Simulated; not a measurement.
# Into the barrier: Mo/AlN/Mo

The density of states of Mo/AlN/Mo, layer by layer along the current (PBE). Dotted lines bound the barrier, the dashed one is the Fermi level; the scale's end colour stands for higher values too. The parts are Mo bcc (001), AlN zinc blende (001) and Mo bcc (001). To fit on one net, parts of the stack are strained in the plane by up to 1.2 %. The barrier's end planes leave it with Al₄N₅ in the cell rather than whole units of AlN. The stack stands between vacuum, so its outermost layers are free surfaces.

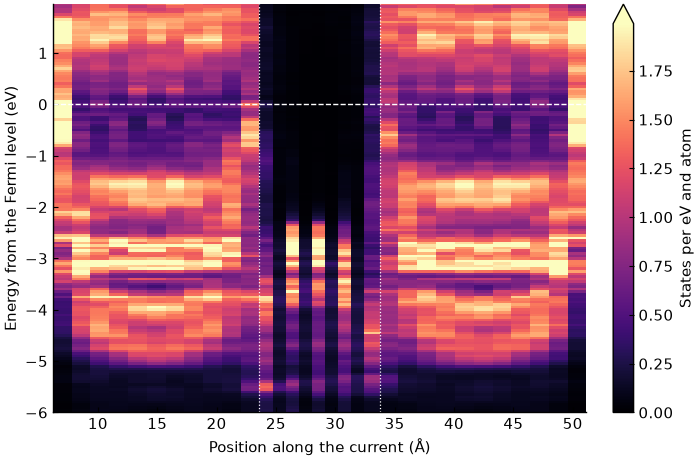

Within 0.15 eV of the Fermi level the layers inside the left electrode have 0.43 to 0.65 states per eV and atom and those inside the right one 0.40 to 0.70; the barrier's first layer has 0.20 (N), its last one 0.38 (N), and those between them 0.0038 to 0.046 (Al) and 0.0048 to 0.027 (N). States of a metal reach a little way into an insulator beside it; here few of them are left in the middle. Only some of the empty bands were computed, so the map stops below the last of them and may lack states near its top.

Measured cost: 7.1 min on 4 threads of Arm Neoverse V1, shared host (SCF, transmission and DOS, PBE, Al4Mo22N5, 31 atoms, k-mesh 8×8×1, cutoff 420 eV).
